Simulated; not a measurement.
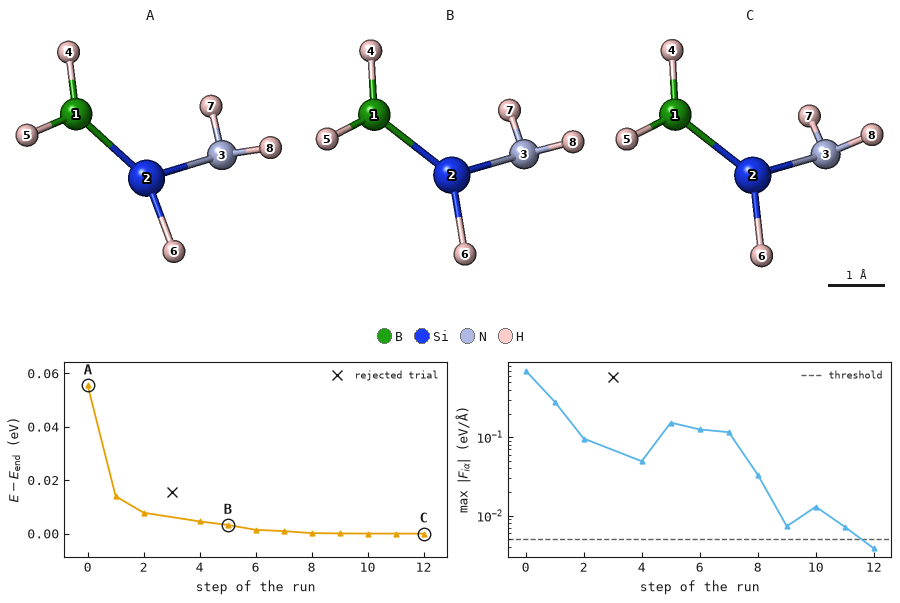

Frames of a relaxation of BSiNH5 (charge −1), marked on the history of the run. A ball-and-stick model, seen at a tilt.

The calculation used RKS PBE0-D4/def2-TZVPD. (force threshold 0.005 eV/Å; at most 200 steps)

Describe the path.

Answer. H7 moves most after the best rigid fit: 0.24 Å. By element the largest moves are H 0.24 Å, Si 0.16 Å, N 0.09 Å, B 0.02 Å. Near-neighbour distances that change, for instance: B1–Si2 1.831 → 1.852 Å, Si2–N3 1.809 → 1.792 Å, Si2–H6 1.490 → 1.502 Å, N3–H8 1.017 → 1.012 Å. Bond angles that change, for instance: N3–Si2–H6 98.4° → 105.6°, B1–Si2–H6 133.7° → 126.7°, H4–B1–H5 114.9° → 118.8°. The energy falls by 0.056 eV in 11 accepted moves (12 points after the start). Largest force component: 0.7 eV/Å at the start, 0.0038 eV/Å at the end. The line search rejected the trial step at point 3 of the run, counted from 0. The run took 40 s on 2 threads of Arm Neoverse V1 (shared host). From step 0 to 5: H6 moves most (0.17 Å), energy −0.052 eV. From step 5 to 12: H8 moves most (0.13 Å), energy −0.003 eV.

```
step  E − E(0), eV  largest force component, eV/Å      note
   0        0.0000                         0.7027          
   1       -0.0415                         0.2822          
   2       -0.0477                         0.0961          
   3       -0.0398                         0.5771  rejected
   4       -0.0509                         0.0494          
   5       -0.0522                         0.1534          
   6       -0.0541                         0.1255          
   7       -0.0546                         0.1158          
   8       -0.0553                         0.0333          
   9       -0.0554                         0.0074          
  10       -0.0555                         0.0131          
  11       -0.0555                         0.0072          
  12       -0.0555                         0.0038
```
